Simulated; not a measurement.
# Calculations on AlN2H6OF

Part 1: Relaxation

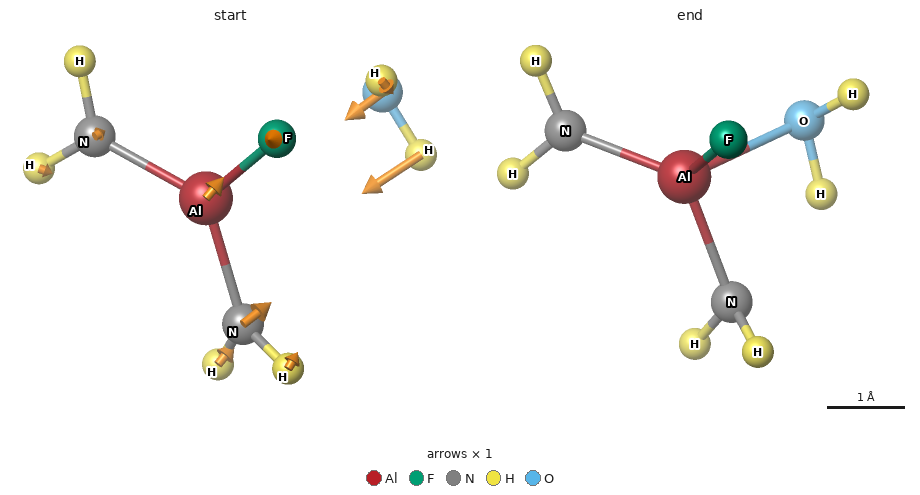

The structure of AlN2H6OF before (left) and after (right) a relaxation, at one scale. The orange arrows give the displacements, at their true length.

A ball-and-stick model, seen face on.

The run was meant to prepare an end point of a later path (reaction) calculation, from a guessed geometry; whether the relaxed structure still is that end point isn't judged here.

These are results of RKS r2SCANh-D4/def2-SVP, not measurements. Settings: no spin polarisation; force threshold 0.03 eV/Å; at most 50 steps.

Question: Describe what moved and what it gained.

Answer: An H atom moves most after the best rigid fit: 0.94 Å. By element the largest moves are H 0.94 Å, O 0.65 Å, N 0.50 Å, Al 0.37 Å, F 0.31 Å. Near-neighbour distances that change, for instance: Al–H 3.155 → 2.132 Å, Al–O 2.964 → 1.997 Å, Al–N 1.767 → 1.833 Å, H–O 0.965 → 0.998 Å. New bonds form, among them: Al–O (2.96 → 2.00 Å). Bond angles that change, for instance: N–Al–N 125.6° → 120.2°, Al–N–H 124.2° → 119.3°, H–O–H 102.5° → 106.8°. The energy falls by 61.9 kJ/mol in 11 accepted moves (13 points after the start). The largest force component goes from 1 to 0.028 eV/Å. The line search rejected the trial steps at points 10, 12 of the run, counted from 0. Cost: 31 s on 4 threads of Arm Neoverse V2 (shared host), peak memory 0.24 GiB.

Part 2: Relaxation

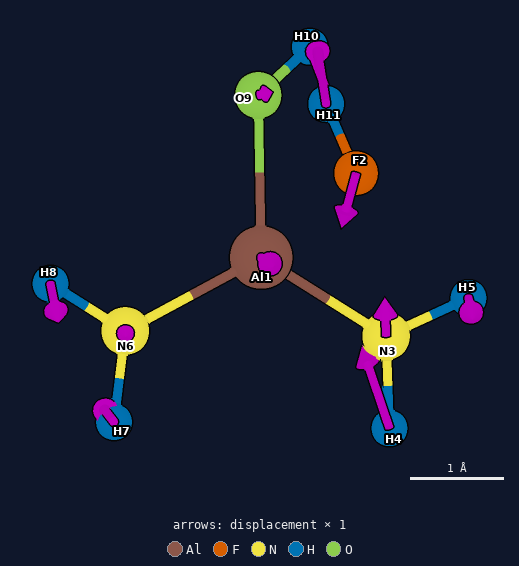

This is a relaxation of AlN2H6OF. The starting structure is drawn; purple arrows show the displacements, at their true length. The two geometries are superimposed by the best rigid fit.

A ball-and-stick model, seen at a tilt.

The run was meant to prepare an end point of a later path (reaction) calculation, from a guessed geometry; whether the relaxed structure still is that end point isn't judged here.

Theory: RKS r2SCANh-D4/def2-SVP.

Input file:
```yaml
crystal:
  periodic: [false, false, false]
  atoms:
    - { symbol: Al, position_ang: [0.051204, 0.629267, -0.409707] }
    - { symbol: F, position_ang: [-0.146766, -0.135807, 2.363982] }
    - { symbol: "N", position_ang: [1.603123, -0.022221, -0.952092] }
    - { symbol: H, position_ang: [1.71196, -0.778045, -1.616531] }
    - { symbol: H, position_ang: [2.509474, 0.224793, -0.576367] }
    - { symbol: "N", position_ang: [-1.511886, 0.046615, -0.979919] }
    - { symbol: H, position_ang: [-1.697236, -0.835116, -1.438604] }
    - { symbol: H, position_ang: [-2.385706, 0.500931, -0.747476] }
    - { symbol: O, position_ang: [0.001486, 2.08045, 0.58176] }
    - { symbol: H, position_ang: [0.755072, 2.669704, 0.647551] }
    - { symbol: H, position_ang: [-0.249225, 0.78423, 2.338704] }
basis:
  gaussian: { orbitals: def2-SVP }
hamiltonian:
  xc: r2scanh
  dispersion: d4
relax:
  f_tol: 0.03
  max_steps: 50
output:
  orbitals: {}
```

Command:
```bash
dft run input.yaml --threads 4 --pin off --max-ram 5120MiB --backend cpu --events-out ev --progress --plain --runs-dir out
```

Question: Describe the change and its energy.

Answer: Over 27 accepted moves (29 points after the start) the energy falls by 127.4 kJ/mol. Largest force component: 0.79 eV/Å at the start, 0.026 eV/Å at the end. The line search rejected the trial steps at points 20, 23 of the run, counted from 0. The forces were under the threshold at step 21 (counted from 0), but the run went on from there. H11 moves most after the best rigid fit: 1.47 Å. Largest moves by element: H 1.47 Å, Al 0.81 Å, F 0.69 Å, N 0.49 Å, O 0.21 Å. Among the contacts that change: F2–H11 0.926 → 2.534 Å, O9–H11 2.198 → 0.967 Å, Al1–F2 2.884 → 1.684 Å, Al1–O9 1.758 → 1.998 Å. New bonds form, among them: Al1–F2 (2.88 → 1.68 Å), O9–H11 (2.20 → 0.97 Å). Bonds break, among them: F2–H11 (0.93 → 2.53 Å). Bond angles that change, for instance: Al1–O9–H10 121.6° → 83.7°, N3–Al1–O9 120.1° → 85.4°, Al1–N3–H5 125.6° → 118.9°.

Part 3: Path

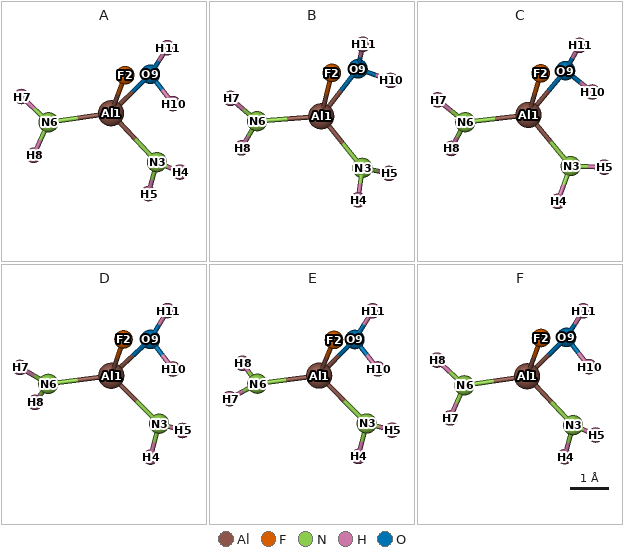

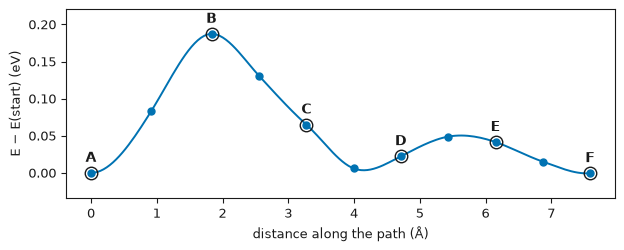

A search for the minimum-energy path of AlN$_{2}$H$_{6}$OF by the nudged elastic band. Images are numbered from 0 (start) to 10 (end). Frames A to F are images 0, 2, 4, 6, 8, 10. The picture is a ball-and-stick view, seen face on.

All numbers below come from an electronic-structure code, RKS r2SCANh-D4/def2-SVP. Set-up: 9 movable images; climbing image; force threshold 0.05 eV/Å; iteration limit 60; starting path through a guess of the saddle point.

Q: Read off the barrier and say what moves.

A: The path has more than one stage, and so few images may leave a stage unresolved. No bond forms or breaks between the ends. Bond angles that change up to the highest image, for instance: Al1–O9–H10 83.7° → 112.7°, Al1–O9–H11 109.2° → 94.1°. The barrier is about 0.187 eV in both directions, with image 2 at the top; the ends have nearly the same energy. The profile has 2 maxima (images 2, 7) with a dip at image 5 (+0.006 eV), so the process runs in steps. The band converged in 27 iterations. The largest component of the band force went from 71 to 0.042 eV/Å. The climbing image converged on the top of the path. Its vibrational analysis gives one imaginary mode (263i cm⁻¹), as a transition state must have.

The run took 7.9 min on 4 threads of Arm Neoverse V2 (shared host), peak memory 0.25 GiB.
